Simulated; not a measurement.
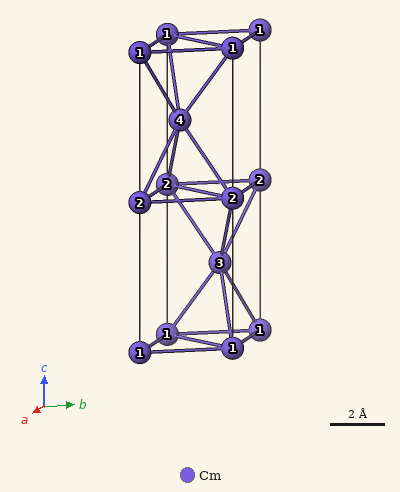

The structure (ball-and-stick view of the cell of the calculation, seen slightly off an axis; atoms are numbered from 1 in the order of the input).

**Run report: Cm, single-point calculation**

The run: single-point calculation of Cm (P6₃/mmc, 4 atoms in the cell). Method and program: DFT, r2SCAN, plane waves, PAW.

The structure was built on a prototype by a generator; it need not be a known phase.

**Input**
```yaml
crystal:
  lattice:
    - [3.551780114923, 2.886759358434e-11, 0.0]
    - [-1.775890057487, 3.075931808165, 0.0]
    - [0.0, 0.0, 11.4197868953]
  atoms:
    - { symbol: Cm, position: [0.0, 0.0, 0.0], spin: 7.0 }
    - { symbol: Cm, position: [0.0, 0.0, 0.5], spin: 7.0 }
    - { symbol: Cm, position: [0.3333333333333, 0.6666666666667, 0.25], spin: -7.0 }
    - { symbol: Cm, position: [0.6666666666667, 0.3333333333333, 0.75], spin: -7.0 }
basis:
  ecutwfc: 500
  ecutrho_ratio: 4
kpoints:
  mp_grid: { grid: [14, 14, 4] }
hamiltonian:
  xc: r2scan
scf:
  occupations: { method: gaussian, width: 0.05 }
  max_iter: [1, 2]
output:
  forces: true
  stress: true
magnetization:
  spin_polarized: true
```

Launched with:
```bash
dft run input.yaml --threads 8 --pin off --max-ram 12288MiB --backend cpu --events-out ev --progress --plain --runs-dir out
```

**What the program printed**
```
Error: YAML parse error: error: line 20 column 13: expected string scalar
  --> <input>:20:13
   |
18 | scf:
19 |   occupations: { method: gaussian, width: 0.05 }
20 |   max_iter: [1, 2]
   |             ^ expected string scalar
21 | output:
22 |   forces: true
   |
```

**Outcome**

- outcome: refused by the program
- space group (tolerance 0.01 Å): P6₃/mmc (194)
- hardware: 8 threads of Intel Xeon (Sapphire Rapids), 32 GiB of memory available, shared host

**Diagnosis**

The input was spoiled on purpose: a value of the wrong type. The program refused the input: “YAML parse error: error: line 20 column 13: expected string scalar --> <input>:20:13 | 18 | scf: 19 | occupations: { method: gaussian, width: 0.05 } 20 | max_iter: [1, 2] | ^ expected string scalar 21 | output: 22 | forces: true |”

The run behind this (4 atoms in its input) lasted 0.02 s of wall time on 8 threads of Intel Xeon Platinum 8488C (Sapphire Rapids). The machine was shared, and the program was a development build.
